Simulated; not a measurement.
# 1T-PtS₂ 5 layers from above and from the side

1T-PtS₂ 5 layers; a = 3.574 Å in the plane. This is the relaxed structure, by PBE with D3(BJ) dispersion.

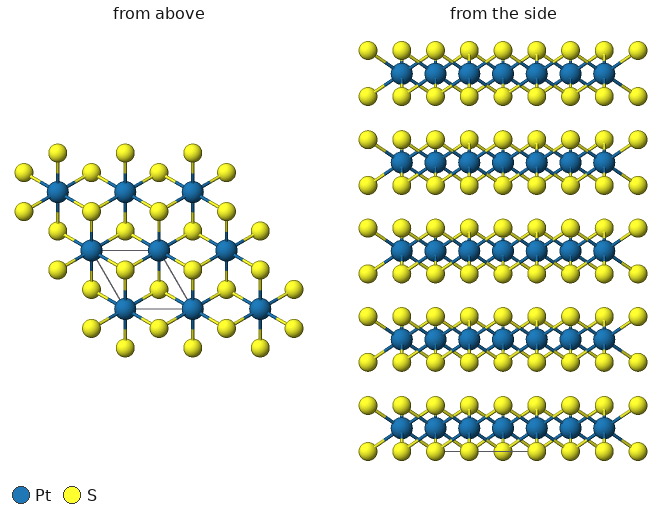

Five layers lie on one another. The gap between them, from the highest nuclei of one to the lowest of the next, measures 2.26 or 2.29 Å, and no bonds cross it. The closest atoms on its two sides are 3.08 Å apart. Around each Pt lie six S, at the corners of a distorted octahedron, 2.39–2.40 Å away. Seen from above, the upper and lower neighbours of Pt show at different places, turned by about 60°, which tells the octahedron from a prism.

Run time: 5.4 min on 4 threads of Arm Neoverse V1, shared host (cell relaxation, PBE-D3(BJ), PtS2, 15 atoms, k-mesh 12×12×1, cutoff 420 eV).
